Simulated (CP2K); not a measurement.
# NEXAFS of formaldoxime from linear-response TDDFT

Wanted: line positions and strengths at the O K and C K edges of formaldoxime.

Calculated with CP2K 2026.2; linear-response TDDFT with core-valence separation, all-electron GAPW.

### Step 1. Starting point

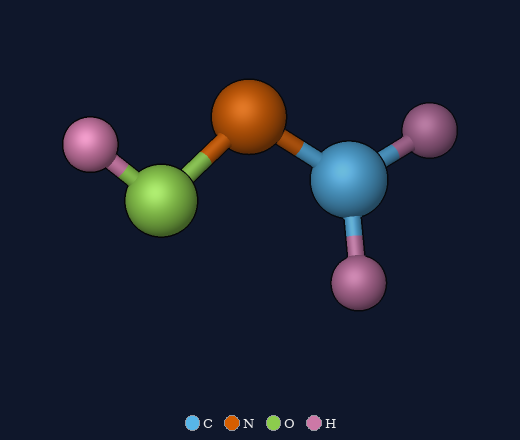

Start, viewed tilted; carbon blue, nitrogen orange, oxygen green, hydrogen pink.

Bond lengths: C1–N2 1.290 Å, N2–O3 1.399 Å, C1–H4 1.101 Å, C1–H5 1.103 Å, O3–H6 0.976 Å. Angles: C1–N2–O3 108.7°, N2–C1–H4 120.0°, N2–C1–H5 123.0°, H4–C1–H5 117.1°, N2–O3–H6 102.3°.

### Step 2. Geometry

The start structure is a rough guess, built from the bonding pattern.

Contents of run.inp:

```
&GLOBAL
  PROJECT mol
  RUN_TYPE GEO_OPT
  PRINT_LEVEL LOW
  PREFERRED_DIAG_LIBRARY SCALAPACK
&END GLOBAL
&MOTION
  &GEO_OPT
    OPTIMIZER BFGS
    MAX_ITER 60
    MAX_FORCE 6.0E-4
    MAX_DR 6.0E-3
    RMS_DR 3.0E-3
  &END GEO_OPT
&END MOTION
&FORCE_EVAL
  &DFT
    BASIS_SET_FILE_NAME BASIS_MOLOPT_UZH
    POTENTIAL_FILE_NAME POTENTIAL_UZH
    CHARGE 0
    &MGRID
      CUTOFF 320
      REL_CUTOFF 40
    &END MGRID
    &SCF
      EPS_SCF 1.0E-6
      MAX_SCF 60
    &END SCF
    &XC
      &XC_FUNCTIONAL PBE
      &END XC_FUNCTIONAL
    &END XC
  &END DFT
  &SUBSYS
    &CELL
      ABC 11 11 11
      PERIODIC XYZ
    &END CELL
    &TOPOLOGY
      &CENTER_COORDINATES
      &END CENTER_COORDINATES
    &END TOPOLOGY
    &COORD
      C    -0.861700   -0.133700    0.011800
      N     0.300000   -0.190900    0.570000
      O     1.251900    0.319400   -0.319700
      H    -1.750300   -0.490900    0.554400
      H    -1.020100    0.263300   -1.005200
      H     2.080200    0.232800    0.188700
    &END COORD
    &KIND C
      BASIS_SET TZV2P-MOLOPT-PBE-GTH-q4
      POTENTIAL GTH-PBE-q4
    &END KIND
    &KIND N
      BASIS_SET TZV2P-MOLOPT-PBE-GTH-q5
      POTENTIAL GTH-PBE-q5
    &END KIND
    &KIND O
      BASIS_SET TZV2P-MOLOPT-PBE-GTH-q6
      POTENTIAL GTH-PBE-q6
    &END KIND
    &KIND H
      BASIS_SET TZV2P-MOLOPT-PBE-GTH-q1
      POTENTIAL GTH-PBE-q1
    &END KIND
  &END SUBSYS
&END FORCE_EVAL
```

The run is started by

```bash
> OMP_NUM_THREADS=2 cp2k.psmp -i run.inp -o run.out
```

Numbers of over 12 decimals in the logs are rounded to 6 here.

The log of the run:

```text
 [... set-up and first SCF ...]
    16 DIIS/Diag.  0.70E-07    0.8     0.00000017       -33.3743340418 -2.55E-12
  *** SCF run converged in    16 steps ***
  Electronic density on regular grids:        -18.0000000011       -0.0000000011
  Core density on regular grids:               17.9999999991       -0.0000000009
  Total charge density on r-space grids:       -0.0000000020
  Total charge density g-space grids:          -0.0000000020
  Overlap energy of the core charge distribution:               7.64342e-07
[...]
Total charge density on r-space grids:        0.0000000881
  Total charge density g-space grids:           0.0000000881
  Overlap energy of the core charge distribution:               9.94877e-07
  Self energy of the core charge distribution:                -83.939805
  Core Hamiltonian energy:                                     24.626240
  Hartree energy:                                              34.690027
  Exchange-correlation energy:                                 -8.752468
  Total energy:                                               -33.376006
 ENERGY| Total FORCE_EVAL ( QS ) energy [hartree]            -33.376006
```

The job ended after 1.7 min (2 threads of Arm Neoverse V1, shared host; peak memory 0.73 GiB; 2.8 min of CPU time).

The optimisation converged. Bond lengths (Å): C1–N2 1.279, N2–O3 1.416, C–H 1.090 to 1.095, O–H 0.973.

### Step 3. O K edge, PBEh(45%), aug-cc-pVTZ

One atom of each bonding pattern is excited: O3 (bonded to N and H).

Contents of run.inp:

```
&GLOBAL
  PROJECT mol
  RUN_TYPE ENERGY
  PRINT_LEVEL LOW
  PREFERRED_DIAG_LIBRARY SCALAPACK
&END GLOBAL
&FORCE_EVAL
  &DFT
    BASIS_SET_FILE_NAME EMSL_BASIS_SETS
    POTENTIAL_FILE_NAME POTENTIAL
    AUTO_BASIS RI_XAS MEDIUM
    CHARGE 0
    &MGRID
      CUTOFF 300
      REL_CUTOFF 50
      NGRIDS 5
    &END MGRID
    &QS
      METHOD GAPW
    &END QS
    &POISSON
      PERIODIC NONE
      PSOLVER WAVELET
    &END POISSON
    &SCF
      SCF_GUESS ATOMIC
      EPS_SCF 1.0E-07
      MAX_SCF 60
    &END SCF
    &XC
      &XC_FUNCTIONAL
        &HYB_GGA_XC_PBEH
          _BETA 0.45
        &END HYB_GGA_XC_PBEH
      &END XC_FUNCTIONAL
      &HF
        FRACTION 0.45
        &MEMORY
          MAX_MEMORY 3600
        &END MEMORY
      &END HF
    &END XC
    &XAS_TDP
      &DONOR_STATES
        DEFINE_EXCITED BY_INDEX
        ATOM_LIST 3
        STATE_TYPES 1s
        N_SEARCH 3
        LOCALIZE
      &END DONOR_STATES
      TAMM_DANCOFF T
      N_EXCITED 30
      GRID O 150 200
      &KERNEL
        RI_REGION 3
        &XC_FUNCTIONAL
          &HYB_GGA_XC_PBEH
            _BETA 0.45
          &END HYB_GGA_XC_PBEH
        &END XC_FUNCTIONAL
        &EXACT_EXCHANGE
          FRACTION 0.45
        &END EXACT_EXCHANGE
      &END KERNEL
    &END XAS_TDP
    &LOCALIZE
    &END LOCALIZE
  &END DFT
  &SUBSYS
    &CELL
      ABC 12 12 12
      PERIODIC NONE
    &END CELL
    &TOPOLOGY
      &CENTER_COORDINATES
      &END CENTER_COORDINATES
    &END TOPOLOGY
    &COORD
      C    -0.880377   -0.115851   -0.017470
      N     0.266107   -0.170670    0.547500
      O     1.287140    0.295177   -0.316119
      H    -1.722380   -0.462047    0.581119
      H    -1.028963    0.251140   -1.038225
      H     2.078473    0.202251    0.243195
    &END COORD
    &KIND C
      BASIS_SET aug-cc-pVTZ
      POTENTIAL ALL
    &END KIND
    &KIND N
      BASIS_SET aug-cc-pVTZ
      POTENTIAL ALL
    &END KIND
    &KIND O
      BASIS_SET aug-cc-pVTZ
      POTENTIAL ALL
    &END KIND
    &KIND H
      BASIS_SET aug-cc-pVTZ
      POTENTIAL ALL
    &END KIND
  &END SUBSYS
&END FORCE_EVAL
```

The log of the run:

```text
[banner, memory and clock lines left out]
 [... set-up lines ...]
 [... banner ...]
 TOTAL NUMBERS AND MAXIMUM NUMBERS
  Total number of            - Atomic kinds:                                   4
                             - Atoms:                                          6
                             - Shell sets:                                    66
                             - Shells:                                        69
                             - Primitive Cartesian functions:                 99
                             - Cartesian basis functions:                    240
                             - Spherical basis functions:                    207
  Maximum angular momentum of the orbital basis functions:                     3
 SCF PARAMETERS         Density guess:                                    ATOMIC
                        max_scf:                                              60
                        max_scf_history:                                       0
                        max_diis:                                              4
                        eps_scf:                                        1.00E-07
                        eps_scf_history:                                0.00E+00
                        eps_diis:                                       1.00E-01
                        eps_eigval:                                     1.00E-05
                        level_shift [a.u.]:                             0.000000
                        Mixing method:                           DIRECT_P_MIXING
                        No outer SCF
 Extrapolation method: initial_guess
 Number of electrons:                                                         24
 Number of occupied orbitals:                                                 12
 Number of molecular orbitals:                                                12
 Number of orbital functions:                                                207
 Number of independent orbital functions:                                    207
 SCF WAVEFUNCTION OPTIMIZATION
  Step     Update method      Time    Convergence         Total energy    Change
     1 P_Mix/Diag. 0.40E+00   19.8     0.21738392      -170.1197947603 -1.70E+02
     2 P_Mix/Diag. 0.40E+00    2.9     0.12957113      -169.8552882614  2.65E-01
     3 P_Mix/Diag. 0.40E+00    2.9     0.09185152      -169.7535259760  1.02E-01
     4 DIIS/Diag.  0.14E-01    2.9     0.06683107      -169.7144669400  3.91E-02
     5 DIIS/Diag.  0.91E-02    2.9     0.00793057      -169.6886419677  2.58E-02
     6 DIIS/Diag.  0.27E-01    2.9     0.00840367      -169.6873094214  1.33E-03
     7 DIIS/Diag.  0.96E-02    2.9     0.00471871      -169.6886927819 -1.38E-03
     8 DIIS/Diag.  0.76E-03    2.9     0.00043804      -169.6888682059 -1.75E-04
     9 DIIS/Diag.  0.81E-04    2.9     0.00001973      -169.6888692103 -1.00E-06
    10 DIIS/Diag.  0.45E-04    3.0     0.00000883      -169.6888692199 -9.57E-09
    11 DIIS/Diag.  0.43E-04    2.9     0.00000484      -169.6888692205 -6.23E-10
    12 DIIS/Diag.  0.60E-05    2.9     0.00000182      -169.6888692209 -3.93E-10
    13 DIIS/Diag.  0.16E-05    2.9     0.00000052      -169.6888692209 -3.52E-11
    14 DIIS/Diag.  0.21E-05    2.9     0.00000030      -169.6888692209  3.13E-13
    15 DIIS/Diag.  0.15E-06    2.9     0.00000004      -169.6888692209 -1.68E-12
  *** SCF run converged in    15 steps ***
  Electronic density on regular grids:        -18.1651111461        5.8348888539
  Core density on regular grids:               24.0000000000       -0.0000000000
  Hard and soft densities (Lebedev):         -120.9417519501     -115.1068642013
  Total Rho_soft + Rho1_hard - Rho1_soft      -23.9999988949
  Total charge density (r-space):               0.0000011051
  Total Rho_soft + Rho0_soft (g-space):         0.0000010054
  Overlap energy of the core charge distribution:               3.35022e-06
  Self energy of the core charge distribution:               -154.053865
  Core Hamiltonian energy:                                    -19.882161
  Hartree energy:                                              50.214812
  Exchange-correlation energy:                                 -5.166831
  Hartree-Fock Exchange energy:                                -9.431257
  GAPW| Exc from hard and soft atomic rho1:                    -7.147494
  GAPW| local Eh = 1 center integrals:                        -24.222076
  Total energy:                                              -169.688869
  !===========================================================================!
  !                              XAS TDP                                      !
  !    Starting TDDFPT driven X-rays absorption spectroscopy calculations     !
  !===========================================================================!
  # Create and initialize the XAS_TDP environment
 LOCALIZE| The spread relative to a set of orbitals is computed
 LOCALIZE| Orbitals to be localized: Those with index between          1 and        3
 LOCALIZE| Spread defined by the Berry phase operator
 LOCALIZE| Optimal unitary transformation generated by Jacobi algorithm
  XAS_TDP| Reference calculation: Restricted Closed-Shell Kohn-Sham
  XAS_TDP| Tamm-Dancoff Approximation (TDA): On
  XAS_TDP| Transition Dipole Representation: VELOCITY
  XAS_TDP| EPS_PGF_XAS: 1.0E-05 (= EPS_PGF_ORB)
  XAS_TDP| EPS_FILTER: 1.0E-10
  XAS_TDP| Radial Grid(s) Info: Kind,  na,  nr
                                   O, 150, 200
  XAS_TDP| RI Region's Radius:  3.00 Ang
  XAS_TDP| XC Kernel Functional(s) used for the kernel:
 [... set-up lines ...]
  XAS_TDP| Exact Exchange Kernel: Yes
  EXACT_EXCHANGE| Scale: 0.450
  EXACT_EXCHANGE| Potential : Coulomb
  EXACT_EXCHANGE| EPS_SCREENING: 1.0E-08
  XAS_TDP| Overlap matrix occupation:  1.00
  # Localizing core orbitals for better identification
    Spread Functional     sum_in -w_i ln(|z_in|^2)    sum_in w_i(1-|z_in|^2)
                          sum_in w_i(1-|z_in|^2)/n
    Initial Spread (Berry) :                 0.2230675737        0.2228422692
                                             0.0742807564
    Localization by iterative Jacobi rotation
    Localization  for spin   1 converged in      1 iterations
    Spread Functional     sum_in -w_i ln(|z_in|^2)    sum_in w_i(1-|z_in|^2)
                          sum_in w_i(1-|z_in|^2)/n
    Total Spread (Berry) :                   0.2230673652        0.2228420612
                                             0.0742806871
  # Diagonalize localized MOs wrt the KS matrix in the subspace of each excited
    atom for better donor state identification.
  # Assign the relevant subset of the    3  lowest energy MOs to excited atoms
                    Associated    Associated        Distance to   MO spread (Ang^2)
  Spin  MO index    atom index     atom kind    MO center (Ang)   -w_i ln(|z_ij|^2)
     1         1             3             O          1.597E-04           1.499E-02
  # Integrating the xc kernel on the atomic grids ...
      Excited atom, natoms in RI_REGION:
                 3                    5
  # Computing the RI 3-center Coulomb integrals ...
  # Computing the RI 3-center Exchange integrals for batch    1(/   1) of 1 atoms of kind: O
  # Start of calculations for donor state of type 1s for atom   3 of kind O
    The following localized MO(s) have been associated with the donor state(s)
    based on the overlap with the components of a minimal STO basis:
                                             Spin   MO index     overlap(sum)
                                                1          1          0.99850
    The next best overlap for spin 1 is 0.00000 for MO with index    1
    Mulliken population analysis retricted to the associated MO(s) yields:
                                                  Spin  MO index     charge
                                                     1         1      0.999
    Calculations done:
    First singlet XAS excitation energy (eV):                530.628285
  !===========================================================================!
  !     End of TDDFPT driven X-rays absorption spectroscopy calculations      !
  !===========================================================================!
 ENERGY| Total FORCE_EVAL ( QS ) energy [hartree]           -169.688869
```

It took 69 s on 2 threads; peak memory 2.3 GiB; 2 min of CPU time.

207 basis functions. The leading line of an atom is its first one with 35 % of the strongest within 2.5 eV of its lowest line over the strength cut. The first lines with a strength over 0.0015, states within 0.01 eV together:

```
                  atom  energy (eV)  states  strength, one atom
O3 (bonded to N and H)       530.63       1              0.0092
                             530.68       1              0.0373
                             531.03       1              0.0359
                             532.82       1              0.0043
                             533.81       1              0.0056
                             533.90       1              0.0075
                             534.60       1              0.0039
```

On this uncorrected scale the thresholds (GW2X ionisation energy less its shift, from the run below) lie at O3 534.0 eV; lines above them are discretised continuum.

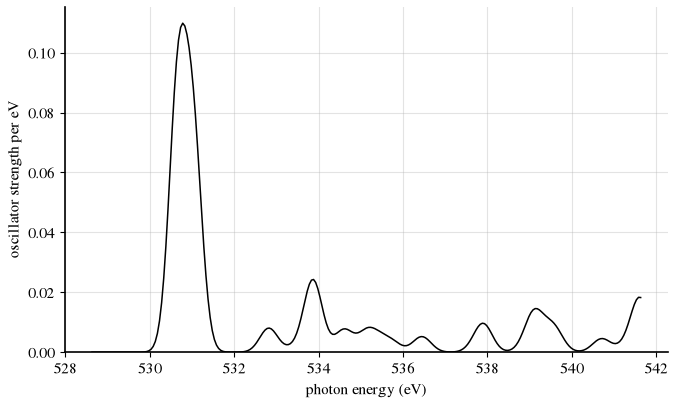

The O K spectrum of all atoms, Gaussian full width 0.5 eV.

### Step 4. GW2X correction, O K edge

Changed: GW2X switched on. The orbitals of the earlier run with this functional and basis are copied in, so most of the SCF is skipped.

run.inp: that of step 3 with these lines changed.

```diff
@@ -25,3 +25,3 @@
     &SCF
-      SCF_GUESS ATOMIC
+      SCF_GUESS RESTART
       EPS_SCF 1.0E-07
@@ -64,2 +64,4 @@
       &END KERNEL
+      &GW2X
+      &END GW2X
     &END XAS_TDP
```

The log of the run:

```text
 [... SCF ...]
 Total energy:                                              -169.688869
 [...]
  # Start of calculations for donor state of type 1s for atom   3 of kind O
    The following localized MO(s) have been associated with the donor state(s)
    based on the overlap with the components of a minimal STO basis:
                                             Spin   MO index     overlap(sum)
                                                1          1          0.99850
    The next best overlap for spin 1 is 0.00000 for MO with index    1
    Mulliken population analysis retricted to the associated MO(s) yields:
                                                  Spin  MO index     charge
                                                     1         1      0.999
    - GW2X correction for donor MO with spin  1 and MO index    1:
                             iteration                convergence (eV)
                                     1                       17.856881
                                     2                        5.074411
                                     3                        0.134450
                                     4                        0.000076
      Final GW2X shift for this donor MO (eV):   3.432527
    Calculations done:
    First singlet XAS excitation energy (eV):                534.060807
    Ionization potentials for XPS (GW2X):                    537.398513
  !===========================================================================!
  !     End of TDDFPT driven X-rays absorption spectroscopy calculations      !
  !===========================================================================!
 ENERGY| Total FORCE_EVAL ( QS ) energy [hartree]           -168.901636
```

The job ended after 30 s (2 threads; peak memory 2.5 GiB).

The closing ENERGY line (-168.902 Ha) differs from the SCF total energy (-169.689 Ha); it is printed after the GW2X step and isn't used here.

Against PBEh(45%) in aug-cc-pVTZ, the leading line moves by +3.43 eV, to 534.11 eV.

```
atom  GW2X shift (eV)  core ionisation energy (eV)  leading line (eV)  term value (eV)
  O3             3.43                       537.40             534.11             3.29
```

### Step 5. C K edge, PBEh(45%), aug-cc-pVTZ

One atom of each bonding pattern is excited: C1 (bonded to N and 2 H).

run.inp: that of step 4 with these lines changed.

```diff
@@ -45,3 +45,3 @@
         DEFINE_EXCITED BY_INDEX
-        ATOM_LIST 3
+        ATOM_LIST 1
         STATE_TYPES 1s
@@ -52,3 +52,3 @@
       N_EXCITED 30
-      GRID O 150 200
+      GRID C 150 200
       &KERNEL
@@ -64,4 +64,2 @@
       &END KERNEL
-      &GW2X
-      &END GW2X
     &END XAS_TDP
```

The log of the run:

```text
 [... SCF ...]
 Total energy:                                              -169.688869
 [...]
  # Start of calculations for donor state of type 1s for atom   1 of kind C
    The following localized MO(s) have been associated with the donor state(s)
    based on the overlap with the components of a minimal STO basis:
                                             Spin   MO index     overlap(sum)
                                                1          3          1.00705
    The next best overlap for spin 1 is 0.00000 for MO with index    1
    Mulliken population analysis retricted to the associated MO(s) yields:
                                                  Spin  MO index     charge
                                                     1         3      1.008
    Calculations done:
    First singlet XAS excitation energy (eV):                280.820526
  !===========================================================================!
  !     End of TDDFPT driven X-rays absorption spectroscopy calculations      !
  !===========================================================================!
 ENERGY| Total FORCE_EVAL ( QS ) energy [hartree]           -169.688869
```

Run time: 29 s. Hardware: 2 threads; peak memory 2.3 GiB; 48 s of CPU time.

207 basis functions. The leading line of an atom is its first one with 35 % of the strongest within 2.5 eV of its lowest line over the strength cut. The first lines with a strength over 0.0015, states within 0.01 eV together:

```
                    atom  energy (eV)  states  strength, one atom
C1 (bonded to N and 2 H)       280.82       1              0.0546
                               284.74       1              0.0080
                               285.19       1              0.0199
                               285.72       1              0.0051
                               286.19       1              0.0021
                               286.28       1              0.0083
                               286.99       1              0.0024
```

On this uncorrected scale the thresholds (GW2X ionisation energy less its shift, from the run below) lie at C1 286.8 eV; lines above them are discretised continuum.

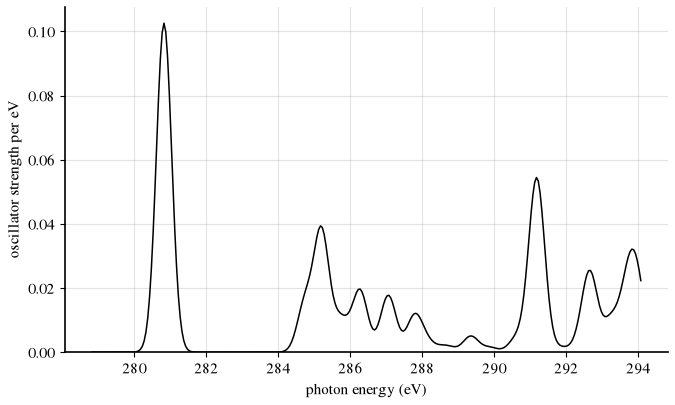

The C K spectrum of all atoms, Gaussian full width 0.5 eV.

(Part 1 of 3 ends here.)

[Banner, clock and machine lines of the logs are left out without a mark of their own.]

[Logs are printed without paths, hosts, clocks, repeated set-up lines and the standing remarks that a program may print on its own settings, such as how far it seeks lower states.]

[Hosts, paths, dates, database ids (printed as entryN), source tags and the programs' standing remarks are cut or masked in the printed files.]
